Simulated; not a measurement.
# 73SiO₂–23BaO–4TiO₂ (mol %) glass before and after relaxation

A 73SiO₂–23BaO–4TiO₂ (mol %) glass at 3.25 g/cm³. 72 atoms were held at 4000 K as a melt, then quenched to 300 K at 8 K/ps, with the pair potential of Pedone and co-workers (2006). After that the atoms were relaxed with PBE in the fixed cell. The plots compare the cell that the potential left with the relaxed one, as smoothed shares.

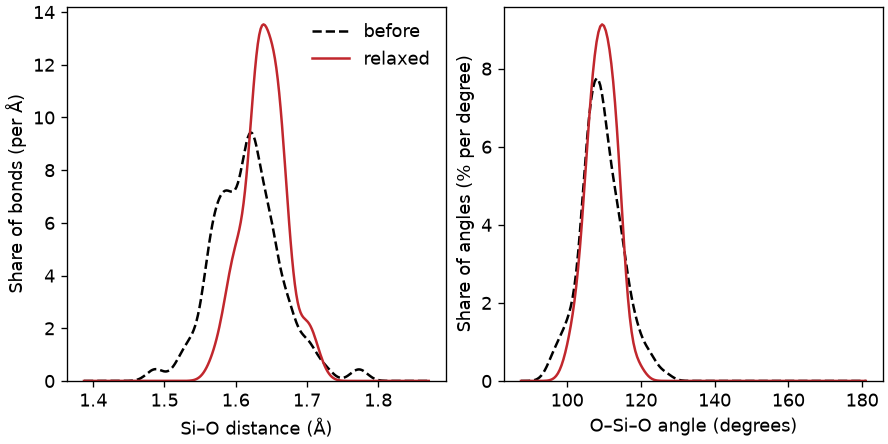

The mean Si–O bond goes from 1.615 to 1.641 Å, and its spread from 0.048 to 0.030 Å. The O–Si–O angles average 109.3° before and 109.4° after, with standard deviations of 5.6° and 3.7°. The relaxation frees 88 meV per atom; the start was a snapshot at 300 K, so about 39 meV of it is heat, and part of the first spread is thermal motion. No Si atom changes its number of O neighbours.

Values given without a source come from calculations.

Wall times of the underlying runs (PBE, Ba6TiSi19O46, 72 atoms, k-mesh 1×1×1, cutoff 420 eV), all on 4 threads of Arm Neoverse V1, shared host:

| run | wall time |
| --- | --- |
| SCF | 9.1 s |
| relaxation of atoms | 93 s |
